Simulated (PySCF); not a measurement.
## Geometry relaxation of C$_{3}$H$_{9}$Cl$_{3}$Si$_{2}$

C$_{3}$H$_{9}$Cl$_{3}$Si$_{2}$, computed with PBE0-D3(BJ)/def2-SVP geometry optimisation from a GFN2-xTB Hessian, gas phase (PySCF 2.14.0).

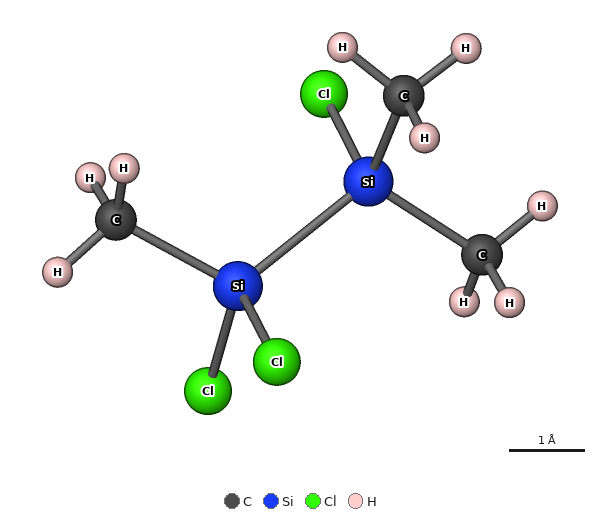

Fig. 1: The structure as given in the input (ball-and-stick view, seen at a tilt).

## Summary

```tsv
quantity	value
outcome	converged
total energy	−2078.009230 hartree
hardware	1 CPU thread, shared host
wall time	2.2 min
peak memory	0.78 GiB
```

## Input file
```
{"job": {"kind": "geom", "xc": "PBE0", "basis": "def2-SVP", "d3": "d3bj", "grid": 1, "maxiter": 40}, "charge": 0, "multiplicity": 1}
C     -1.309949     1.615631     0.316943
Si    -0.731971    -0.191479     0.511926
C     -2.109721    -1.378464    -0.064062
Cl    -0.420846    -0.519666     2.502665
Si     1.263761    -0.537129    -0.658342
C      2.756438     0.453060    -0.003818
Cl     1.006451     0.005279    -2.612233
Cl     1.812427    -2.500835    -0.679257
H     -0.588172     2.310486     0.737157
H     -2.255864     1.786067     0.823851
H     -1.444704     1.874543    -0.728550
H     -3.034013    -1.219482     0.485788
H     -1.818578    -2.415591     0.080311
H     -2.325780    -1.243346    -1.119719
H      3.659766     0.233547    -0.569130
H      2.579386     1.522692    -0.071150
H      2.954372     0.216719     1.037712
```

The first line tells a small driver script what to run in PySCF; the rest is the geometry in Å.

Run as:
```bash
OMP_NUM_THREADS=1 python <driver script> task.json out
```

## What the program printed
```
step      E/eV     max force
  0    -56545.32337   1.6913
  1    -56545.49791   0.1966
  2    -56545.50757   0.1575
  3    -56545.50876   0.1092
  4    -56545.51039   0.0780
  5    -56545.51102   0.0305
  6    -56545.51131   0.0190
```

## Trajectory as extended XYZ (Å, eV, eV/Å), 7 frames, from step=0 to step=6
```
17
Properties=species:S:1:pos:R:3:forces:R:3 step=0 energy=-56545.32337
C    -1.3099    1.6156    0.3169    0.4290  -0.7730   0.0730
Si   -0.7320   -0.1915    0.5119   -1.2580   0.3590  -1.0720
C    -2.1097   -1.3785   -0.0641    0.7740   0.4270   0.2350
Cl   -0.4208   -0.5197    2.5027    0.3040  -0.1710   0.8200
Si    1.2638   -0.5371   -0.6583    0.9250   0.8710   0.8390
C     2.7564    0.4531   -0.0038   -0.7690  -0.4560  -0.2360
Cl    1.0065    0.0053   -2.6122   -0.2990   0.2650  -0.6790
Cl    1.8124   -2.5008   -0.6793    0.0570  -0.7480   0.1230
H    -0.5882    2.3105    0.7372    0.3930   0.2720   0.2130
H    -2.2559    1.7861    0.8239   -0.4480  -0.0840   0.2940
H    -1.4447    1.8745   -0.7286   -0.0320   0.0330  -0.5850
H    -3.0340   -1.2195    0.4858   -0.3360   0.2070   0.3420
H    -1.8186   -2.4156    0.0803    0.2240  -0.4470   0.0830
H    -2.3258   -1.2433   -1.1197   -0.0250   0.1430  -0.5520
H     3.6598    0.2335   -0.5691    0.2690  -0.2110  -0.3450
H     2.5794    1.5227   -0.0712   -0.2020   0.5070  -0.0730
H     2.9544    0.2167    1.0377   -0.0070  -0.1940   0.5210
17
Properties=species:S:1:pos:R:3:forces:R:3 step=1 energy=-56545.49791
C    -1.3272    1.6407    0.3030   -0.0110  -0.1870   0.0300
Si   -0.7732   -0.1470    0.4829   -0.0100  -0.0250  -0.0150
C    -2.0592   -1.3975   -0.0803    0.1200   0.1050   0.1150
Cl   -0.3310   -0.4886    2.5081   -0.0360   0.0130  -0.1020
Si    1.2598   -0.4910   -0.6346    0.0360   0.0460   0.0750
C     2.7558    0.4294    0.0122   -0.0970  -0.0950  -0.0930
Cl    0.9066    0.0762   -2.6155    0.0230  -0.0130   0.0620
Cl    1.6772   -2.5318   -0.6222   -0.0220   0.0940   0.0020
H    -0.5882    2.3339    0.7250    0.1030   0.0070   0.0510
H    -2.2789    1.8067    0.8262   -0.0820  -0.0200   0.0520
H    -1.4682    1.8967   -0.7557    0.0010  -0.0290  -0.1260
H    -2.9929   -1.2925    0.4923   -0.0020   0.0500   0.0390
H    -1.6920   -2.4263    0.0497    0.0760   0.0310   0.0210
H    -2.2903   -1.2533   -1.1447    0.0190   0.0550  -0.1030
H     3.6553    0.1670   -0.5628    0.0050  -0.0430  -0.0610
H     2.6066    1.5153   -0.0591   -0.0690   0.0770  -0.0330
H     2.9328    0.1742    1.0655   -0.0540  -0.0680   0.0880
17
Properties=species:S:1:pos:R:3:forces:R:3 step=2 energy=-56545.50757
C    -1.3267    1.6248    0.3065    0.0030   0.1050   0.0120
Si   -0.7504   -0.1414    0.5020   -0.0510  -0.0110  -0.0560
C    -2.0232   -1.3694   -0.0836   -0.0840  -0.1330   0.0080
Cl   -0.3170   -0.4900    2.5204    0.0010   0.0060  -0.0130
Si    1.2486   -0.4977   -0.6349   -0.0090   0.0140  -0.0070
C     2.7264    0.4218    0.0107    0.1510   0.0260   0.0230
Cl    0.8903    0.0698   -2.6123    0.0030  -0.0170   0.0270
Cl    1.6563   -2.5361   -0.6168   -0.0040   0.0210  -0.0060
H    -0.5824    2.3316    0.7065   -0.0350  -0.0170  -0.0150
H    -2.2761    1.7852    0.8432    0.0320  -0.0090  -0.0170
H    -1.4840    1.8530   -0.7615    0.0180  -0.0300   0.0570
H    -2.9549   -1.2811    0.4998    0.0470  -0.0090  -0.0420
H    -1.6405   -2.3988    0.0145   -0.0300   0.0800  -0.0010
H    -2.2532   -1.1878   -1.1477    0.0250   0.0010   0.0660
H     3.6367    0.1331   -0.5398   -0.0450   0.0250   0.0380
H     2.5782    1.5091   -0.0967   -0.0060  -0.0640   0.0060
H     2.8651    0.1860    1.0796   -0.0160   0.0100  -0.0780
17
Properties=species:S:1:pos:R:3:forces:R:3 step=3 energy=-56545.50876
C    -1.3379    1.6305    0.3067   -0.0210   0.0490  -0.0100
Si   -0.7598   -0.1352    0.4992   -0.0060   0.0070   0.0080
C    -2.0227   -1.3799   -0.0745   -0.0160   0.0150  -0.1070
Cl   -0.3283   -0.4748    2.5186    0.0040  -0.0030   0.0260
Si    1.2460   -0.4813   -0.6308    0.0180  -0.0310  -0.0200
C     2.7455    0.4136    0.0032   -0.0020   0.0170   0.0450
Cl    0.8806    0.0974   -2.6029   -0.0040   0.0040   0.0000
Cl    1.6390   -2.5224   -0.6318   -0.0020  -0.0060  -0.0050
H    -0.6154    2.3335    0.7488   -0.0130  -0.0070  -0.0150
H    -2.3103    1.7768    0.8041    0.0270  -0.0010  -0.0130
H    -1.4494    1.8697   -0.7637   -0.0010   0.0000   0.0300
H    -2.9844   -1.2267    0.4370   -0.0270  -0.0170   0.0210
H    -1.6687   -2.4008    0.1255    0.0030  -0.0300  -0.0010
H    -2.1810   -1.2754   -1.1624    0.0160   0.0020   0.0820
H     3.6297    0.1712   -0.6042    0.0150  -0.0020  -0.0050
H     2.5772    1.5014   -0.0296    0.0150  -0.0120  -0.0020
H     2.9329    0.1145    1.0470   -0.0070   0.0140  -0.0330
17
Properties=species:S:1:pos:R:3:forces:R:3 step=4 energy=-56545.51039
C    -1.3508    1.6394    0.2987   -0.0080  -0.0380  -0.0120
Si   -0.7677   -0.1268    0.4948    0.0060  -0.0180   0.0350
C    -2.0228   -1.3882   -0.0729    0.0400   0.0110   0.0660
Cl   -0.3339   -0.4561    2.5172    0.0030  -0.0010   0.0070
Si    1.2477   -0.4737   -0.6282    0.0300  -0.0250  -0.0060
C     2.7597    0.4047    0.0102   -0.0580  -0.0110  -0.0240
Cl    0.8907    0.1157   -2.5982    0.0000   0.0080  -0.0150
Cl    1.6235   -2.5198   -0.6394   -0.0050   0.0170   0.0020
H    -0.6220    2.3458    0.7219    0.0150   0.0070   0.0070
H    -2.3134    1.7886    0.8110   -0.0140   0.0030   0.0080
H    -1.4808    1.8706   -0.7700   -0.0030   0.0080  -0.0160
H    -2.9632   -1.2971    0.4924    0.0110   0.0100   0.0010
H    -1.6274   -2.4071    0.0580    0.0000   0.0330  -0.0040
H    -2.2359   -1.2343   -1.1406   -0.0180  -0.0020  -0.0730
H     3.6499    0.1269   -0.5732   -0.0060  -0.0100  -0.0120
H     2.6183    1.4941   -0.0543    0.0040   0.0140   0.0030
H     2.9211    0.1293    1.0627    0.0040  -0.0060   0.0330
17
Properties=species:S:1:pos:R:3:forces:R:3 step=5 energy=-56545.51102
C    -1.3462    1.6344    0.2978    0.0100  -0.0090   0.0020
Si   -0.7602   -0.1303    0.4978    0.0020  -0.0040  -0.0060
C    -2.0201   -1.3836   -0.0708    0.0090   0.0150   0.0250
Cl   -0.3189   -0.4598    2.5193   -0.0040   0.0020  -0.0170
Si    1.2477   -0.4792   -0.6370   -0.0080   0.0200   0.0070
C     2.7480    0.4055    0.0145    0.0030  -0.0110  -0.0100
Cl    0.8911    0.1209   -2.6047    0.0030  -0.0050   0.0090
Cl    1.6295   -2.5222   -0.6558   -0.0010  -0.0010  -0.0020
H    -0.6125    2.3443    0.7075    0.0020   0.0030   0.0020
H    -2.3029    1.7868    0.8208   -0.0070   0.0010   0.0050
H    -1.4893    1.8595   -0.7710    0.0020  -0.0020  -0.0020
H    -2.9624   -1.2804    0.4876   -0.0160   0.0030   0.0120
H    -1.6347   -2.4036    0.0691    0.0120  -0.0170   0.0020
H    -2.2265   -1.2366   -1.1422   -0.0020   0.0050  -0.0280
H     3.6455    0.1260   -0.5571    0.0020  -0.0020  -0.0030
H     2.6071    1.4947   -0.0569   -0.0040   0.0040   0.0010
H     2.8978    0.1357    1.0712   -0.0020  -0.0030   0.0020
17
Properties=species:S:1:pos:R:3:forces:R:3 step=6 energy=-56545.51131
C    -1.3501    1.6359    0.2941   -0.0030   0.0050   0.0030
Si   -0.7605   -0.1267    0.4964   -0.0080   0.0000   0.0010
C    -2.0175   -1.3846   -0.0666   -0.0030  -0.0160   0.0010
Cl   -0.3174   -0.4524    2.5173    0.0020   0.0000  -0.0010
Si    1.2461   -0.4743   -0.6384    0.0090  -0.0110   0.0050
C     2.7503    0.4012    0.0157    0.0010   0.0000   0.0070
Cl    0.8947    0.1293   -2.6052    0.0000   0.0010  -0.0010
Cl    1.6198   -2.5200   -0.6606   -0.0020   0.0100  -0.0020
H    -0.6220    2.3477    0.7109    0.0000   0.0000  -0.0010
H    -2.3119    1.7847    0.8094    0.0040   0.0000  -0.0010
H    -1.4849    1.8614   -0.7758    0.0010  -0.0010   0.0030
H    -2.9580   -1.2875    0.4976    0.0080   0.0010  -0.0030
H    -1.6242   -2.4033    0.0696   -0.0080   0.0170  -0.0030
H    -2.2302   -1.2369   -1.1377    0.0000  -0.0030   0.0050
H     3.6454    0.1239   -0.5607    0.0020   0.0000  -0.0020
H     2.6112    1.4915   -0.0461    0.0020  -0.0060   0.0000
H     2.9021    0.1222    1.0702   -0.0040   0.0020  -0.0120
```

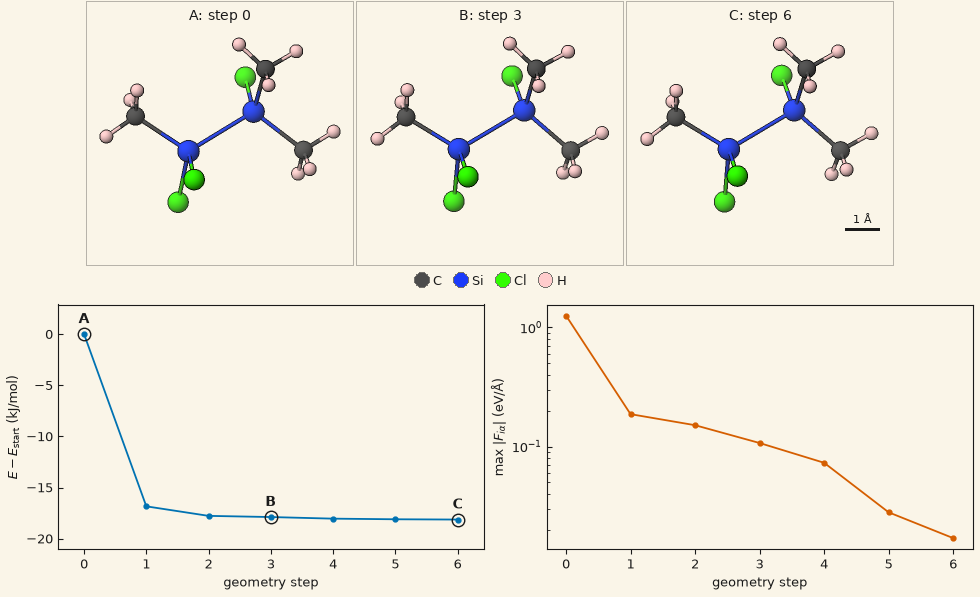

Fig. 2: Frames of the relaxation (ball-and-stick view, seen at a tilt) above the curves, on which the letters mark them (steps are counted from 0).

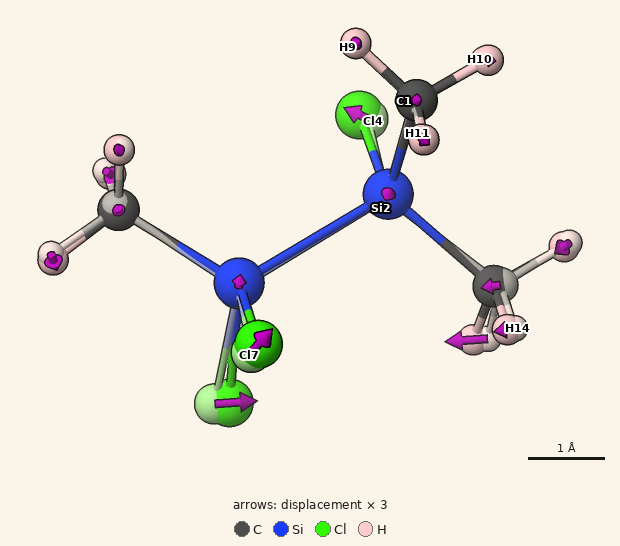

Fig. 3: Start (faint) and end (solid) with the displacements as pink arrows, magnified 3 times (ball-and-stick view, seen at a tilt). The two geometries are laid on each other by the best rigid fit. The largest moves after the best rigid fit, 0.20 Å, are those of Cl8 and H13. Largest moves by element: H 0.20 Å, Cl 0.19 Å, C 0.09 Å, Si 0.07 Å. Among the contacts that change: Si2–Cl4 2.042 → 2.094 Å, Si5–C6 1.907 → 1.859 Å, Si5–Cl8 2.039 → 2.080 Å, C1–Si2 1.907 → 1.870 Å. Among the angles that change: Si2–Si5–Cl8 112.1° → 107.8°, Cl4–Si2–Si5 109.5° → 105.3°, Si2–Si5–Cl7 109.4° → 105.7°. Over 6 geometry steps the energy falls by 18.1 kJ/mol. The largest force component goes from 1.3 to 0.017 eV/Å. (Atoms are counted from 1 in the order of the input.)

Hardware used: one thread of Arm Neoverse V2. The machine was shared with other jobs.
